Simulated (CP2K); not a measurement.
**C2H7Ga (SMILES [CH3][GaH][CH3]) at revPBE-D3(BJ)/TZV2P-MOLOPT-PBE-GTH (core potential)**

What is the energy change on altering one bond length of C2H7Ga at revPBE-D3(BJ)/TZV2P-MOLOPT-PBE-GTH (core potential)? 

Program for the calculation: CP2K 2026.2.

## Step 1: The structure to begin with

The species is C2H7Ga (10 atoms), meant as a singlet with charge 0. SMILES: `[CH3][GaH][CH3]`. Geometry: relaxed at PBE0-D4/def2-TZVP.

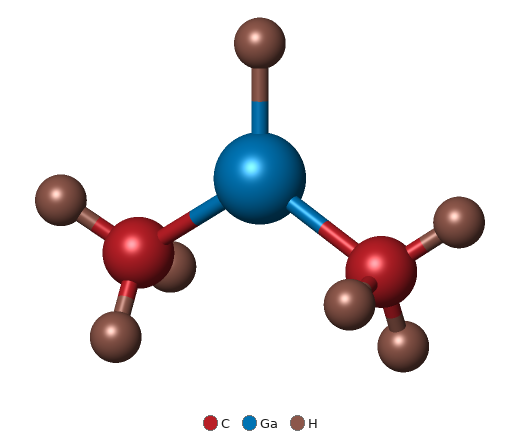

The structure, seen from a chosen angle (carbon red, gallium blue, hydrogen brown).

## Step 2: A single-point energy at revPBE-D3(BJ)/TZV2P-MOLOPT-PBE-GTH (core potential)

molecule.inp

```
&FORCE_EVAL
   METHOD Quickstep
   &DFT
      BASIS_SET_FILE_NAME BASIS_MOLOPT_UZH
      POTENTIAL_FILE_NAME POTENTIAL_UZH
      CHARGE 0
      MULTIPLICITY 1
      ! Quickstep
      &QS
         METHOD GPW
         EPS_DEFAULT 1.0E-10
      &END QS
      &MGRID
         CUTOFF 400
         REL_CUTOFF 50
         NGRIDS 4
      &END MGRID
      ! cluster boundary conditions
      &POISSON
         PERIODIC NONE
         POISSON_SOLVER MULTIPOLE
      &END POISSON
      ! self-consistent field
      &SCF
         SCF_GUESS ATOMIC
         EPS_SCF 1.0E-06
         MAX_SCF 100
         ADDED_MOS 5
         &DIAGONALIZATION
            ALGORITHM STANDARD
         &END DIAGONALIZATION
         &MIXING
            METHOD PULAY_MIXING
            ALPHA 0.3
            NBUFFER 4
         &END MIXING
      &END SCF
      ! exchange and correlation
      &XC
         &XC_FUNCTIONAL
            &PBE
               PARAMETRIZATION REVPBE
            &END PBE
         &END XC_FUNCTIONAL
         &VDW_POTENTIAL
            POTENTIAL_TYPE PAIR_POTENTIAL
            &PAIR_POTENTIAL
               TYPE DFTD3(BJ)
               PARAMETER_FILE_NAME dftd3.dat
               REFERENCE_FUNCTIONAL revPBE
               R_CUTOFF 15
            &END PAIR_POTENTIAL
         &END VDW_POTENTIAL
      &END XC
      ! extra output
      &PRINT
         &MOMENTS
            PERIODIC F
            REFERENCE COM
            MAX_MOMENT 1
         &END MOMENTS
         &MO ON
            ENERGIES T
            OCCUPATION_NUMBERS T
            NDIGITS 6
            &EACH
               QS_SCF 0
            &END EACH
            ADD_LAST NUMERIC
         &END MO
         &HIRSHFELD OFF
         &END HIRSHFELD
      &END PRINT
   &END DFT
   ! atoms, cell and kinds
   &SUBSYS
      ! vacuum box
      &CELL
         ABC [angstrom] 10.8 11.1 10.5
         PERIODIC NONE
      &END CELL
      &COORD
         SCALED T
         C    0.39053704   0.59189640   0.41391905
         Ga   0.54909259   0.51291441   0.45491905
         C    0.55210185   0.36988739   0.56617619
         H    0.34699074   0.54427477   0.33426190
         H    0.40238889   0.68568018   0.38537619
         H    0.32606481   0.58760811   0.49395714
         H    0.67393519   0.56430180   0.39860476
         H    0.55267593   0.39939189   0.66573810
         H    0.63430556   0.31453604   0.55128095
         H    0.46959259   0.31431982   0.55314762
      &END COORD
      &KIND C
         BASIS_SET TZV2P-MOLOPT-PBE-GTH-q4
         POTENTIAL GTH-PBE-q4
      &END KIND
      &KIND Ga
         BASIS_SET TZV2P-MOLOPT-PBE-GTH-q13
         POTENTIAL GTH-PBE-q13
      &END KIND
      &KIND H
         BASIS_SET TZV2P-MOLOPT-PBE-GTH-q1
         POTENTIAL GTH-PBE-q1
      &END KIND
   &END SUBSYS
&END FORCE_EVAL

&GLOBAL
   PROJECT_NAME molecule
   RUN_TYPE ENERGY
   PRINT_LEVEL MEDIUM
&END GLOBAL
```

Started as:

```bash
$ OMP_NUM_THREADS=1 cp2k.psmp -i molecule.inp > molecule.out 2>&1
```

Log:

```text
CP2K| version string:                                       CP2K version 2026.2
[...]
 GLOBAL| Method name                                                        CP2K
[...]
 GLOBAL| Run type                                                         ENERGY
[...]
 DFT| Spin restricted Kohn-Sham (RKS) calculation                            RKS
 DFT| Multiplicity                                                             1
[...]
 DFT| Charge                                                                   0
[...]
 FUNCTIONAL| PBE:
[...]
 QS| Method:                                                                 GPW
[...]
 QS| Density cutoff [a.u.]:                                                200.0
[...]
 QS| Relative density cutoff [a.u.]:                                        25.0
[...]
                             - Atoms:                                         10
[...]
                             - Spherical basis functions:                    197
[...]
 Number of electrons:                                                         28
[...]
     1 NoMix/Diag. 0.30E+00    2.5     1.25411642       -89.5508297371 -8.96E+01
[...]
    22 Pulay/Diag. 0.30E+00    3.0     0.00000060       -90.1788257430  3.38E-07
  *** SCF run converged in    22 steps ***
[...]
  Overlap energy of the core charge distribution:               0.00000187286257
  Self energy of the core charge distribution:               -133.80143626408358
  Core Hamiltonian energy:                                     41.09172197800433
  Hartree energy:                                              18.79573668344788
  Exchange-correlation energy:                                -16.25166640254871
  Dispersion energy:                                           -0.01318361069003
  Total energy:                                               -90.17882574300755
[...]
                     Mulliken Population Analysis
 #  Atom  Element  Kind  Atomic population                           Net charge
       1     C        1          3.994142                              0.005858
       2     Ga       2         12.889775                              0.110225
       3     C        1          3.996912                              0.003088
       4     H        3          1.014921                             -0.014921
       5     H        3          0.998614                              0.001386
       6     H        3          1.004751                             -0.004751
       7     H        3          1.085489                             -0.085489
       8     H        3          1.012976                             -0.012976
       9     H        3          0.998274                              0.001726
      10     H        3          1.004145                             -0.004145
 # Total charge                             28.000000                  0.000000
[...]
  Dipole moment [Debye]
    X= -0.5979832E+00 Y= -0.2541769E+00 Z=  0.2670625E+00  Total=      0.7025042
 ENERGY| Total FORCE_EVAL ( QS ) energy [hartree]            -90.178825743007550
[...]
```

It took 70 s on 1 thread of Intel Xeon Platinum 8259CL at 2.50GHz (Skylake/Cascade Lake), shared host; peak memory 1.4 GiB.

## Step 3: The distorted shape at the same level

qs.inp

```
&FORCE_EVAL
  METHOD QS
  &DFT
    BASIS_SET_FILE_NAME BASIS_MOLOPT_UZH
    POTENTIAL_FILE_NAME POTENTIAL_UZH
    CHARGE 0
    MULTIPLICITY 1
    ! Quickstep
    &QS
      METHOD GPW
      EPS_DEFAULT 1.0E-10
    &END QS
    &MGRID
      CUTOFF 400
      REL_CUTOFF 50
      NGRIDS 4
    &END MGRID
    &POISSON
      PERIODIC NONE
      POISSON_SOLVER MULTIPOLE
    &END POISSON
    ! SCF settings
    &SCF
      SCF_GUESS ATOMIC
      EPS_SCF 1.0E-06
      MAX_SCF 30
      &OT ON
        MINIMIZER DIIS
        PRECONDITIONER FULL_ALL
      &END OT
      &OUTER_SCF
        EPS_SCF 1.0E-06
        MAX_SCF 8
      &END OUTER_SCF
    &END SCF
    ! exchange and correlation
    &XC
      &XC_FUNCTIONAL
        &PBE
          PARAMETRIZATION REVPBE
        &END PBE
      &END XC_FUNCTIONAL
      &VDW_POTENTIAL
        POTENTIAL_TYPE PAIR_POTENTIAL
        &PAIR_POTENTIAL
          TYPE DFTD3(BJ)
          PARAMETER_FILE_NAME dftd3.dat
          REFERENCE_FUNCTIONAL revPBE
          R_CUTOFF 15
        &END PAIR_POTENTIAL
      &END VDW_POTENTIAL
    &END XC
    &PRINT
      &MOMENTS
        PERIODIC F
        REFERENCE COM
        MAX_MOMENT 1
      &END MOMENTS
      &MO_CUBES
        NLUMO 5
        NHOMO -1
        WRITE_CUBE F
      &END MO_CUBES
      &HIRSHFELD OFF
      &END HIRSHFELD
    &END PRINT
  &END DFT
  &SUBSYS
    ! vacuum box
    &CELL
      ABC [angstrom] 10.8 11.1 10.9
      PERIODIC NONE
    &END CELL
    &COORD
      C     -0.828242     1.407109    -0.293585
      Ga     0.884158     0.530409     0.136915
      C      0.916658    -1.057191     1.305115
      H     -1.533700     0.614200    -1.548200
      H     -0.700242     2.448109    -0.593285
      H     -1.524542     1.359509     0.546815
      H      2.232458     1.100809    -0.454385
      H      0.922858    -0.729691     2.350515
      H      1.804458    -1.671591     1.148715
      H      0.025558    -1.673991     1.168315
    &END COORD
    &TOPOLOGY
      &CENTER_COORDINATES
      &END CENTER_COORDINATES
    &END TOPOLOGY
    &KIND C
      BASIS_SET TZV2P-MOLOPT-PBE-GTH-q4
      POTENTIAL GTH-PBE-q4
    &END KIND
    &KIND Ga
      BASIS_SET TZV2P-MOLOPT-PBE-GTH-q13
      POTENTIAL GTH-PBE-q13
    &END KIND
    &KIND H
      BASIS_SET TZV2P-MOLOPT-PBE-GTH-q1
      POTENTIAL GTH-PBE-q1
    &END KIND
  &END SUBSYS
&END FORCE_EVAL

&GLOBAL
  PROJECT_NAME qs
  RUN_TYPE ENERGY
  PRINT_LEVEL MEDIUM
&END GLOBAL
```

Started as:

```bash
$ OMP_NUM_THREADS=1 cp2k.psmp -i qs.inp > qs.out 2>&1
```

Log:

```text
CP2K| version string:                                       CP2K version 2026.2
[...]
 GLOBAL| Method name                                                        CP2K
[...]
 GLOBAL| Run type                                                         ENERGY
[...]
 DFT| Spin restricted Kohn-Sham (RKS) calculation                            RKS
 DFT| Multiplicity                                                             1
[...]
 DFT| Charge                                                                   0
[...]
 FUNCTIONAL| PBE:
[...]
 QS| Method:                                                                 GPW
[...]
 QS| Density cutoff [a.u.]:                                                200.0
[...]
 QS| Relative density cutoff [a.u.]:                                        25.0
[...]
                             - Atoms:                                         10
[...]
                             - Spherical basis functions:                    197
[...]
 Number of electrons:                                                         28
[...]
     1 OT DIIS     0.15E+00    2.9     0.14169180       -87.7092567362 -8.77E+01
[...]
    22 OT DIIS     0.15E+00    3.1     0.00000075       -90.1109019302 -3.66E-10
  *** SCF run converged in    22 steps ***
[...]
  Overlap energy of the core charge distribution:               0.00000159577593
  Self energy of the core charge distribution:               -133.80143626408358
  Core Hamiltonian energy:                                     40.78815794187469
  Hartree energy:                                              19.04118066992854
  Exchange-correlation energy:                                -16.12432721002303
  Dispersion energy:                                           -0.01447866371684
  Total energy:                                               -90.11090193024430
[...]
                     Mulliken Population Analysis
 #  Atom  Element  Kind  Atomic population                           Net charge
       1     C        1          4.069790                             -0.069790
       2     Ga       2         12.918342                              0.081658
       3     C        1          3.996379                              0.003621
       4     H        3          0.943704                              0.056296
       5     H        3          0.985257                              0.014743
       6     H        3          0.990034                              0.009966
       7     H        3          1.084158                             -0.084158
       8     H        3          1.013435                             -0.013435
       9     H        3          0.997025                              0.002975
      10     H        3          1.001876                             -0.001876
 # Total charge                             28.000000                 -0.000000
[...]
  Dipole moment [Debye]
    X= -0.3425441E+00 Y= -0.4557390E-01 Z=  0.6574743E+00  Total=      0.7427556
[...]
 WARNING : did not converge in ot_eigensolver
 number of iterations          299  exceeded maximum
 current gradient / target gradient   2.0650487365154251E-004  /    1.0000000000000001E-005
[...]
 HOMO - LUMO gap [eV] :    4.446784
 ENERGY| Total FORCE_EVAL ( QS ) energy [hartree]            -90.110901930244296
[...]
```

It took 75 s on 1 thread of Intel Xeon Platinum 8259CL at 2.50GHz (Skylake/Cascade Lake), shared host; peak memory 1.1 GiB.

## Step 4: Summary of results

At revPBE-D3(BJ)/TZV2P-MOLOPT-PBE-GTH (core potential):

| quantity | value |
| --- | --- |
| first shape: total energy | -90.17883 Eh |
| first shape: dipole moment | 0.70 D |
| first shape: HOMO energy | -6.36 eV |
| first shape: LUMO energy | -1.63 eV |
| first shape: HOMO–LUMO gap | 4.73 eV |
| first shape: dispersion energy | -34.61 kJ/mol |
| distorted shape: total energy | -90.11090 Eh |
| distorted shape: dipole moment | 0.74 D |
| distorted shape: HOMO energy | -6.47 eV |
| distorted shape: LUMO energy | -2.02 eV |
| distorted shape: HOMO–LUMO gap | 4.45 eV |
| distorted shape: dispersion energy | -38.01 kJ/mol |
| energy change with the C1–H4 bond stretched from 1.096 to 1.643 Å | 1.848 eV |

In words: With the C1–H4 bond stretched from 1.096 to 1.643 Å the energy rises by 1.85 eV (178 kJ/mol). The first shape isn't relaxed at this level, so the change isn't measured from a minimum.
